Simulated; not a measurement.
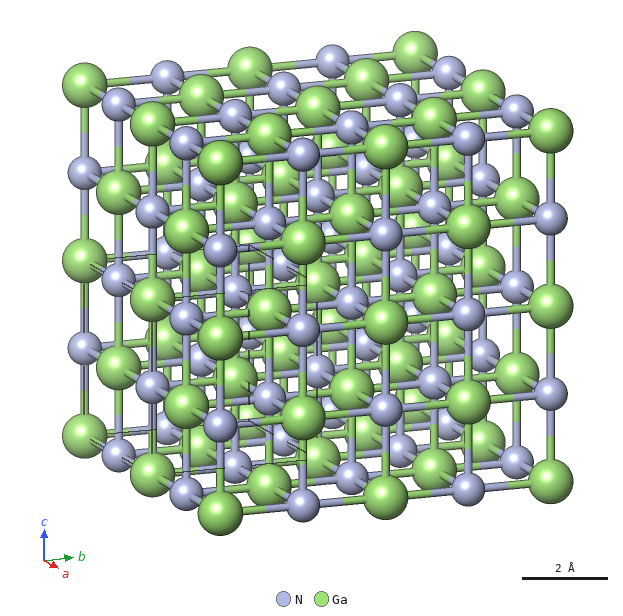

Ball-and-stick drawing of the structure, looking slightly off an axis. A 2×2×2 array of cells is drawn; the drawn cell (a repeat of the simulation cell) has the solid edges.

GaN, a = 4.22 Å, b = 4.22 Å, c = 4.26 Å, α = 90.00°, β = 90.00°, γ = 90.00°.

Computational set-up: unnamed code, DFT, r2SCAN with spin-orbit coupling, plane waves, PAW, wavefunction cutoff 500 eV, k-points about 0.26 Å⁻¹ apart, Fermi-Dirac smearing of 0.02 eV, no moments seeded, so the run stays non-magnetic, spinor wavefunctions.

Question: Classify it as metallic or gapped, with the value.

Answer: A semiconductor at this level, with a gap of 1.05 eV, indirect; the smallest direct gap is 3.18 eV.

Question: What is the pressure at this volume?

Answer: The computed pressure is -2.4 GPa (stretched: it would shrink). The stress isn't hydrostatic: its largest component is 3.5 GPa.

The model was built from a structure type filled with these elements by a generator (whether the compound takes this form wasn't checked). The cell was then strained or its atoms displaced on purpose. It was run through an electronic-structure code as a DFT input.

Run time: the run behind this (2 atoms in its input) took 53 s of wall time on one NVIDIA H100 GPU, with 2 threads of AMD EPYC 7R13 (Zen 3). The host was shared, so the time is rough. The program was a development build.
